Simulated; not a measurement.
## Run report: Li, single-point calculation

System: Li (1 atom in the cell).
Method: DFT PBE, scalar-relativistic, plane waves, PAW, no spin polarisation.

Figures and captions count atoms from 1; the log counts them from 0 in places.

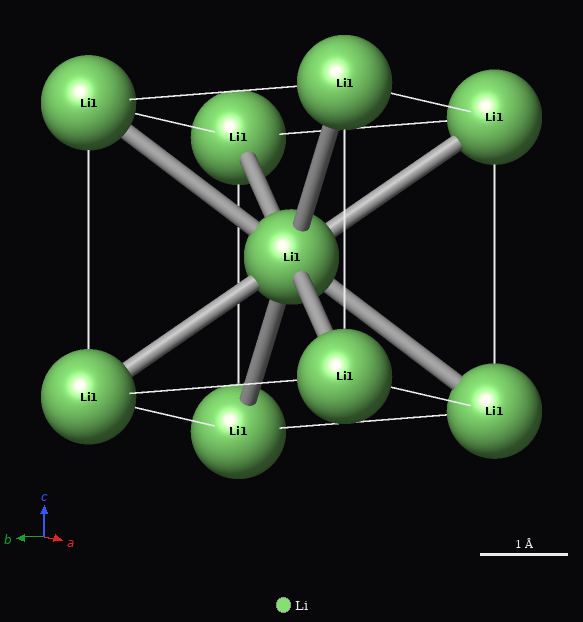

**Figure 1.** The structure as given in the input (ball-and-stick view of the cell 2 times as large as that of the calculation, set on its symmetry axes, seen at an oblique angle; atoms are numbered from 1 in the order of the input).

The input
```yaml
crystal:
  lattice:
    - [-1.7181089497, 1.7181089497, 1.7181089497]
    - [1.7181089497, -1.7181089497, 1.7181089497]
    - [1.7181089497, 1.7181089497, -1.7181089497]
  atoms:
    - { symbol: Li, position: [0.0, 0.0, 0.0] }
basis:
  ecutwfc: 600
  ecutrho_ratio: 5
kpoints:
  mp_grid: { grid: [16, 16, 16] }
  band_path:
    path:
      - [[0.0, 0.0, 0.0], [0.5, -0.5, 0.5], [0.0, 0.0, 0.5], [0.0, 0.0, 0.0], [0.25, 0.25, 0.25], [0.5, -0.5, 0.5]]
      - [[0.25, 0.25, 0.25], [0.0, 0.0, 0.5]]
    npoints: 14
hamiltonian:
  xc: pbe
scf:
  occupations: { method: gaussian, width: 0.05 }
  n_extra_bands: 10
output:
  forces: true
  stress: true
  eigenvalues: true
  populations: true
  dos: { projected: true, de: 0.02, nscf_kmesh: { grid: [24, 24, 24] } }
  bader: false
```

Run on 8 threads of an x86-64 CPU, shared host.

Log
```
scf.n_extra_bands = 10 over 2 filled bands (N_el = 3.0): the run solves 12 bands
Engine: dft, x86_64-unknown-linux-gnu
Pseudopotentials: kind: paw
Pseudopotential: Li, paw, valence charge 3, recommended cutoff 420 eV (normal), Li.paw
Functional definition: PBE
  parameter kappa = 0.804
  parameter beta = 0.06672455060314922
  exchange = pbe_x(kappa = kappa, mu = beta*pi^2/3)
  correlation = pbe_c(beta = beta)
Crystal: 1 atoms, lattice volume = 20.287 Å³
Basis set: ecut = 600 eV, 675 PW (Γ), exchange–correlation on 54×54×54 points (8 copies of the dense FFT grid, shifted against one another)
Bands: 12, of which v1, the nominal top of the filled ones, is band 2 counted from 1 (1 counted from 0)
Symmetry: 48 space group operations
Space group: Im-3m (ITA 229), of the structure as read, at distance tolerance 2.7e-5 Å
k-points: 145 of 4096
Non-local potential: Li, projectors of the file, l = 0: 3, l = 1: 2, l = 2: 1
PAW form: soft (Blöchl's): semilocal exchange-correlation on the pseudo side does not see the compensation charge
PAW one-centre angular grid: Li, 110 points (default); XC on 64 Gauss nodes
Initial density: superposition of atomic densities (neutral atoms: chi_scale 0, normalization atom), corrected by the library's trained network
Initial wavefunctions: pseudopotential atomic-orbital guess
Functional: x = pbe(κ = 0.804, μ = 0.2195149727645171), c = pbe(β = 0.06672455060314922)
SCF iter   1: F=—  HF=-204.687003 eV  |F-HF|=—  |Δ(HF+E_count)|=         —  Δρ=1.36e-4  dr2=2.69e-6  ethr=1.77e-3  ⟨swp⟩=4.8  Hψ=9916  notcnv=0  defer=305
preconditioner: auto → none  [metal: Δε(μ)=0.035 eV  Ē_g=19.522 eV  σ=0.050 eV  W_gap=0.37  n_scr=0 (ndim 8)  ℏωp=8.2 eV  f_vac=0.000  D(μ)=0.74/eV (n_scr^D=0)]
SCF iter   2: F=—  HF=-204.687000 eV  |F-HF|=—  |Δ(HF+E_count)|=   3.23e-6  Δρ=6.92e-5  dr2=6.97e-7  ethr=8.98e-8  ⟨swp⟩=2.1  Hψ=3106  notcnv=0  defer=417
iter 3 did not close the SCF: its close was put off for the readings that it lacked (scf_convergence_deferred on its scf_iter line)
SCF iter   3: F=-204.687000 eV  HF=-204.687000 eV  |F-HF|=3.90e-9  |Δ(HF+E_count)|=   1.38e-7  Δρ=5.78e-6  dr2=2.73e-9  ethr=2.32e-8  ⟨swp⟩=2.0  Hψ=1330  notcnv=0  defer=417
iter 4 did not close the SCF: its close was put off for the readings that it lacked (scf_convergence_deferred on its scf_iter line)
SCF iter   4: F=-204.687000 eV  HF=-204.687000 eV  |F-HF|=6.96e-10  |Δ(HF+E_count)|=   1.86e-9  Δρ=2.19e-6  dr2=5.57e-10  ethr=9.10e-11  ⟨swp⟩=2.0  Hψ=1330  notcnv=0  defer=417
iter 5 did not close the SCF: its close was put off for the readings that it lacked (scf_convergence_deferred on its scf_iter line)
SCF iter   5: F=-204.687000 eV  HF=-204.687000 eV  |F-HF|=3.60e-11  |Δ(HF+E_count)|=  5.17e-10  Δρ=5.34e-7  dr2=2.96e-11  ethr=1.86e-11  ⟨swp⟩=2.4  Hψ=1312  notcnv=0  defer=417
SCF iter   6: F=-204.687000 eV  HF=-204.687000 eV  |F-HF|=1.99e-13  |Δ(HF+E_count)|=  2.84e-11  Δρ=3.92e-8  dr2=1.61e-13  ethr=1.00e-12  ⟨swp⟩=4.3  Hψ=7175  notcnv=0
SCF 1 converged in 6 iterations: F = -204.687000 eV  dr2 = 1.61e-13
  greatest PAW one-centre occupation: 1.000 electrons in one spin orbital (limit 2), on the Li atom at site 0 (counted from 0), in its partial waves of l = 0
```

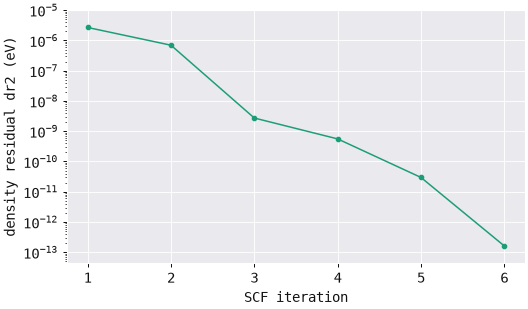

**Figure 2.** Convergence of the self-consistent field: density residual dr2 against the SCF iteration. The residual falls at every step.

```
NSCF: frozen V_eff on 86 k-points
NSCF: frozen V_eff on 413 k-points
SCF converged after 6 iterations
Free energy (F): -204.687000 eV
Harris-Foulkes:  -204.687000 eV  (|F-HF|=1.99e-13)
Internal energy: -204.686074 eV  (E = F + TS)
E sigma→0 (E₀):  -204.686537 eV
Entropy (-TS):   -0.000926 eV (-0.926 meV/atom)
Fermi energy:    1.010808 eV
--- Per-component energies (eV) ---
  E_band       = -91.323720
  E_kinetic    = 21.198187
  E_local      = -132.186380  (includes V_loc(G=0)·N_el)
  E_nonlocal   = -33.244314
  E_hartree    = 39.250218
  E_xc         = -10.065846
  E_vxc        = -12.957274  (∫ρ·V_xc dr)
  E_paw        = -21.011143  (= ΣΔE_a)
  E_vpaw       = -12.634340  (= ΣTr[D̂ρ^β])
  E_aug_tail   = -0.000031  (compensation charges beyond the density's cutoff)
  E_ewald      = -68.626766
  E_smearing   = -0.000926  (= −TS)
  E_closure    = 0.000000  (closes the sum)
  Σ components = -204.687000   (vs F -204.687000, Δ=0.00e0)
--- Forces (eV/Å), atoms counted from 1 ---
  atom   1  Li     0.00000000     0.00000000    -0.00000000
  max |Σ_I F_I| component: 2.03e-32 eV/Å
--- Stress (GPa, compression-positive) ---
       -0.014104       0.000000      -0.000000
       -0.000000      -0.014104       0.000000
       -0.000000      -0.000000      -0.014104
  P = ⅓ Tr σ = -0.0141 GPa (-0.141 kbar)
--- Band table (eV; the first three rows and the last of 145) ---
  k-point 0: bands = ["-45.4956", "-2.5523", "15.6182", "15.6182", "15.6182", "20.3804", "20.3804", "20.3804", "21.3459", "21.3459", "21.6821", "21.6821"]
  k-point 1: bands = ["-45.4949", "-2.4783", "15.1156", "15.2411", "15.4883", "19.2209", "19.4117", "20.6185", "20.9505", "20.9957", "22.8299", "22.8496"]
  k-point 2: bands = ["-45.4928", "-2.2559", "13.6502", "14.4375", "15.1202", "18.1809", "18.1994", "20.2221", "21.6193", "22.3325", "24.4651", "24.6766"]
  k-point 144: bands = ["-45.4632", "6.5397", "6.5397", "6.5397", "8.7914", "8.7914", "14.5915", "29.7450", "29.7450", "29.7450", "32.6755", "32.6755"]
--- Löwdin populations: 1 site ---
  site symbol       q [e]
     0     Li      2.9154
  spilling = 0.028212 (of n_electrons = 3.000000)
```

File populations.tsv
```
# site	symbol	l	j	q
# orbitals = lowdin
# n_electrons = 3.000000
# spilling = 0.028212
0	Li	0_1S	-	1.977297
0	Li	0_2S	-	0.938066
```

Key numbers

- outcome: converged
- space group (tolerance 0.01 Å): Im-3m (229)
- electrons treated: 3
- free energy: −204.6870 eV
- Fermi energy: 1.011 eV
- gap on the k-point mesh: none (metallic)
- pressure: −0.01 GPa
- largest force (length of the vector): under 0.001 eV/Å
- wall time: 0.78 s (CPU time 3.6 s)
- peak memory: 0.4 GiB
